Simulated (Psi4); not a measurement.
**Single-point calculation, with input and output: SnS**

SnS, SMILES [S][Sn], computed with PBE/def2-TZVP, RKS, core potentials def2 (Psi4 1.11).

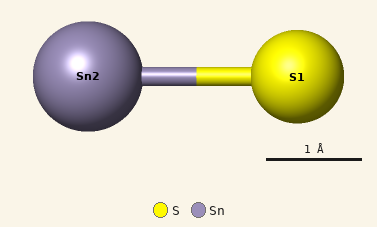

**Figure 1.** The input geometry (ball-and-stick view, seen on its broad side; atoms are numbered from 1 in the order of the input). Sticks mark near contacts. Bond lengths as drawn: S–Sn 2.21 Å.

### Summary

| quantity | value |
| --- | --- |
| outcome | converged |
| total energy | −612.383736 hartree |
| basis functions | 87 |
| HOMO | −6.33 eV |
| LUMO | −3.14 eV |
| dipole moment | 3.10 D |
| hardware | 1 thread of AMD EPYC (Zen 3), 24 GiB of memory available, shared host |
| wall time | 3.6 s |
| peak memory | 0.31 GiB |

### Input file (ssn.dat)
```
memory 1.6 GB

molecule mol {
  0 1
  S      0.000000     0.000000     0.000000
  Sn     0.000000     0.000000     2.209026
  symmetry c1
}

set {
  basis    def2-TZVP
  scf_type df
  guess    sap
}

e_tot, wfn = energy("pbe", return_wfn=True)
```

Launch command:
```bash
psi4 ssn.dat ssn.out -n 1
```

### Log
```
Psi4 1.11 release

   => Loading Basis Set <=

    Name: DEF2-TZVP
    Role: ORBITAL
    Keyword: BASIS

    !!!  WARNING: ECP capability is in beta. Please check occupations closely.  !!!

         ---------------------------------------------------------
                                   SCF
                              RKS Reference
                        1 Threads,   1525 MiB Core
         ---------------------------------------------------------

  ==> Geometry <==

    Molecular point group: c1
    Full point group: C_inf_v

    Geometry (in Angstrom), charge = 0, multiplicity = 1:

       Center              X                  Y                   Z               Mass
    ------------   -----------------  -----------------  -----------------  -----------------
         S            0.000000000000     0.000000000000    -1.743989129739    31.972071174400
         SN           0.000000000000     0.000000000000     0.465036870261   119.902201630000

  Running in c1 symmetry.

  Rotational constants: A = ************  B =      0.13686  C =      0.13686 [cm^-1]
  Rotational constants: A = ************  B =   4103.00293  C =   4103.00293 [MHz]
  Nuclear repulsion =   84.322401889267027

  Charge       = 0
  Multiplicity = 1
  Electrons    = 38
  Nalpha       = 19
  Nbeta        = 19

  ==> Algorithm <==

  SCF Algorithm Type is DF.
  DIIS enabled.
  MOM disabled.
  Fractional occupation disabled.
  Guess Type is SAP.
  Energy threshold   = 1.00e-06
  Density threshold  = 1.00e-06
  Integral threshold = 1.00e-12

  ==> Primary Basis <==

  Basis Set: DEF2-TZVP
    Blend: DEF2-TZVP
    Number of shells: 29
    Number of basis functions: 87
    Number of Cartesian functions: 101
    Spherical Harmonics?: true
    Max angular momentum: 3

  Core potential: DEF2-TZVP
    Number of shells: 4
    Number of ECP primitives: 18
    Number of ECP core electrons: 28
    Max angular momentum: 3

  ==> DFT Potential <==

   => LibXC <=

    Version 7.1.2

   => Composite Functional: PBE <=

    PBE GGA Exchange-Correlation Functional

    Deriv               =              1
    GGA                 =           TRUE
    Meta                =          FALSE

    Exchange Hybrid     =          FALSE
    MP2 Hybrid          =          FALSE

   => Exchange Functionals <=

    1.0000     XC_GGA_X_PBE

   => Correlation Functionals <=

    1.0000     XC_GGA_C_PBE

   => LibXC Density Thresholds  <==

    XC_GGA_C_PBE:  1.00E-12
    XC_GGA_X_PBE:  1.00E-15

   => Molecular Quadrature <=

    Radial Scheme          =       TREUTLER
    Pruning Scheme         =           NONE
    Nuclear Scheme         =       TREUTLER

    Blocking Scheme        =         OCTREE
    BS radius alpha        =              1
    Pruning alpha          =              1
    Radial Points          =             75
    Spherical Points       =            302
    Total Points           =          42765
    Total Blocks           =            413
    Max Points             =            255
    Max Functions          =             86
    Weights Tolerance      =       1.00E-15

   => Loading Basis Set <=

    Name: (DEF2-TZVP AUX)
    Role: JKFIT
    Keyword: DF_BASIS_SCF

  ==> Integral Setup <==

  DFHelper Memory: AOs need 0.022 GiB; user supplied 1.030 GiB.
  SCF_SUBTYPE=INCORE selected. In-core MEM_DF algorithm will be used.
  Using in-core AOs.

  ==> MemDFJK: Density-Fitted J/K Matrices <==

    J tasked:                   Yes
    K tasked:                    No
    wK tasked:                   No
    Memory [MiB]:              1054
    Algorithm:                 Core
    Schwarz Cutoff:           1E-12
    Mask sparsity (%):       1.0569
    Fitting Condition:        1E-10

   => Auxiliary Basis Set <=

  Basis Set: (DEF2-TZVP AUX)
    Blend: DEF2-UNIVERSAL-JKFIT
    Number of shells: 84
    Number of basis functions: 346
    Number of Cartesian functions: 464
    Spherical Harmonics?: true
    Max angular momentum: 5

  Cached 100.0% of DFT collocation blocks in 0.088 [GiB].

  Minimum eigenvalue in the overlap matrix is 3.9088413760E-03.
  Reciprocal condition number of the overlap matrix is 9.7188602506E-04.
    Using symmetric orthogonalization.

  ==> Pre-Iterations <==

  ==> SAP guess <==

   => Molecular Quadrature <=

    Radial Scheme          =       TREUTLER
    Pruning Scheme         =           NONE
    Nuclear Scheme         =       TREUTLER

    Blocking Scheme        =         OCTREE
    BS radius alpha        =              1
    Pruning alpha          =              1
    Radial Points          =             75
    Spherical Points       =            302
    Total Points           =          42765
    Total Blocks           =            413
    Max Points             =            255
    Max Functions          =             86
    Weights Tolerance      =       1.00E-15

   -------------------------------------------------------
    Irrep   Nso     Nmo     Nalpha   Nbeta   Ndocc  Nsocc
   -------------------------------------------------------
     A         87      87      19      19      19       0
   -------------------------------------------------------
    Total      87      87      19      19      19       0
   -------------------------------------------------------

  ==> Iterations <==

                           Total Energy        Delta E     RMS |[F,P]|

   @DF-RKS iter   1:  -166.62985794905549   -1.66630e+02   6.68235e-01 ADIIS
   @DF-RKS iter   2:  -602.23103299612535   -4.35601e+02   7.83178e-02 DIIS/ADIIS
   @DF-RKS iter   3:  -605.32727358761997   -3.09624e+00   4.39212e-02 DIIS/ADIIS
   @DF-RKS iter   4:  -608.82674187786313   -3.49947e+00   2.44241e-02 DIIS/ADIIS
   @DF-RKS iter   5:  -611.09310918214737   -2.26637e+00   1.63660e-02 DIIS/ADIIS
   @DF-RKS iter   6:  -612.36748392441075   -1.27437e+00   1.86258e-03 DIIS/ADIIS
   @DF-RKS iter   7:  -612.37267597870527   -5.19205e-03   1.48863e-03 DIIS/ADIIS
   @DF-RKS iter   8:  -612.38355877892275   -1.08828e-02   1.72513e-04 DIIS/ADIIS
   @DF-RKS iter   9:  -612.38359686575188   -3.80868e-05   1.57781e-04 DIIS/ADIIS
   @DF-RKS iter  10:  -612.38373546379978   -1.38598e-04   1.43308e-05 DIIS
   @DF-RKS iter  11:  -612.38373584330361   -3.79504e-07   6.92472e-06 DIIS
   @DF-RKS iter  12:  -612.38373610531528   -2.62012e-07   2.25740e-06 DIIS
   @DF-RKS iter  13:  -612.38373613248029   -2.71650e-08   4.64041e-07 DIIS
  Energy and wave function converged.

  ==> Post-Iterations <==

   Electrons on quadrature grid:
      Ntotal   =   38.0000003757 ; deviation = 3.757e-07

    Orbital Energies [Eh]
    ---------------------

    Doubly Occupied:

       1A    -88.022487     2A     -7.648270     3A     -5.665688
       4A     -5.665688     5A     -5.665574     6A     -4.910956
       7A     -3.294186     8A     -3.294186     9A     -3.284166
      10A     -0.957154    11A     -0.957152    12A     -0.953517
      13A     -0.949500    14A     -0.949500    15A     -0.605955
      16A     -0.394620    17A     -0.234860    18A     -0.232570
      19A     -0.232570

    Virtual:

      20A     -0.115433    21A     -0.115433    22A     -0.009473
      23A      0.080371    24A      0.080371    25A      0.108531
      26A      0.120597    27A      0.137229    28A      0.137229
      29A      0.173717    30A      0.173717    31A      0.179126
      32A      0.290256    33A      0.290256    34A      0.336380
      35A      0.342441    36A      0.342444    37A      0.435496
      38A      0.436926    39A      0.436926    40A      0.644425
      41A      0.644425    42A      0.674994    43A      0.674994
      44A      0.698857    45A      0.698857    46A      0.708163
      47A      0.797192    48A      0.883948    49A      0.883948
      50A      0.921869    51A      1.030715    52A      1.030715
      53A      1.034775    54A      1.034775    55A      1.223418
      56A      1.426555    57A      1.426559    58A      1.495763
      59A      1.495763    60A      1.551752    61A      1.610879
      62A      1.610879    63A      1.648610    64A      1.648610
      65A      1.774090    66A      1.774090    67A      1.774284
      68A      1.961159    69A      1.961159    70A      2.160681
      71A      2.163383    72A      2.163383    73A      2.210488
      74A      2.210493    75A      2.303127    76A      2.303127
      77A      2.557348    78A      3.213151    79A      8.694892
      80A      8.694892    81A      8.974468    82A     18.190071
      83A     35.889993    84A     36.580021    85A     36.580021
      86A     36.875270    87A    113.365775

    Final Occupation by Irrep:
              A
    DOCC [    19 ]
    NA   [    19 ]
    NB   [    19 ]

  @DF-RKS Final Energy:  -612.38373613248029

   => Energetics <=

    Nuclear Repulsion Energy =             84.3224018892670273
    One-Electron Energy =               -1094.9476013752605468
    Two-Electron Energy =                 441.7934178705902468
    DFT Exchange-Correlation Energy =     -43.5519545170769433
    Empirical Dispersion Energy =           0.0000000000000000
    VV10 Nonlocal Energy =                  0.0000000000000000
    Total Energy =                       -612.3837361324802941

Computation Completed

Properties will be evaluated at   0.000000,   0.000000,   0.000000 [a0]

Properties computed using the SCF density matrix

 Multipole Moments:

 ------------------------------------------------------------------------------------
     Multipole            Electronic (a.u.)      Nuclear  (a.u.)        Total (a.u.)
 ------------------------------------------------------------------------------------

 L = 1.  Multiply by 2.5417464519 to convert [e a0] to [Debye]
 Dipole X            :          0.0000000            0.0000000            0.0000000
 Dipole Y            :         -0.0000000            0.0000000           -0.0000000
 Dipole Z            :         34.6185122          -33.3971580            1.2213542
 Magnitude           :                                                    1.2213542

 ------------------------------------------------------------------------------------

	total time  =          2 seconds =       0.03 minutes

    Psi4 run time: 0:00:02.47
```

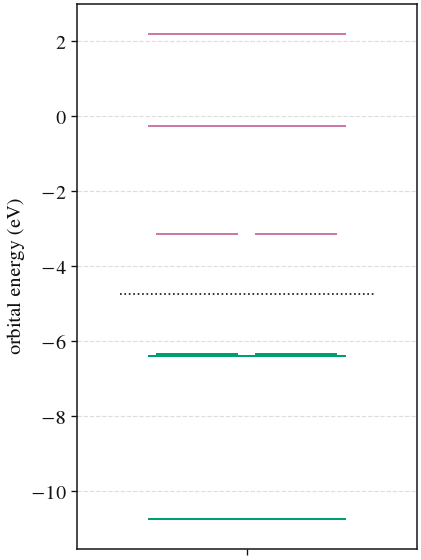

**Figure 2.** Orbital energies near the frontier; the dotted line parts filled from empty levels, and levels within 0.02 eV of each other stand side by side. Highest filled −6.33 eV, lowest empty −3.14 eV, 3.19 eV apart.
